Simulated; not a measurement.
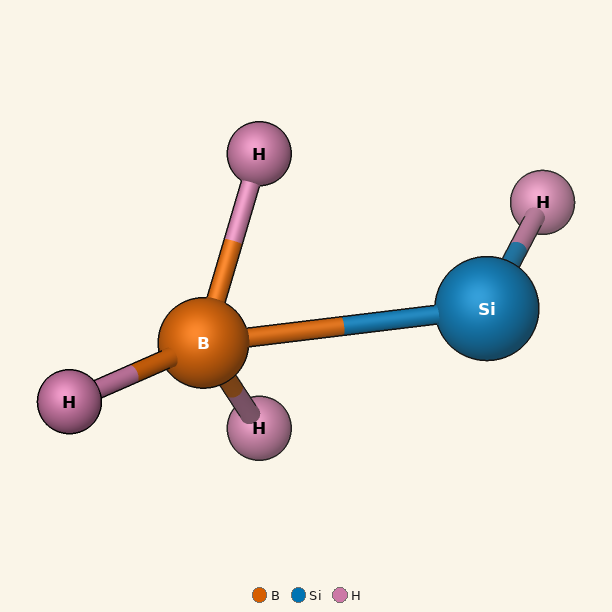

Charge +1, singlet. Computed geometry: PBE0-D4/def2-TZVP optimisation. No frequency run is at hand to confirm it as a minimum. Level of theory: RKS PBE0-D4/def2-TZVPP.

What does the calculation give?

The species is BH4Si(+).
- HOMO energy (Kohn–Sham orbital): −14.85 eV
- LUMO energy (Kohn–Sham orbital): −9.35 eV
- HOMO–LUMO gap: 5.50 eV

Time and hardware: the PBE0-D4/def2-TZVPP run behind this (6 atoms in its input) took 0.9 s (wall time) on 2 threads of Arm Neoverse V2. The host was shared with other jobs. The program was a development build.
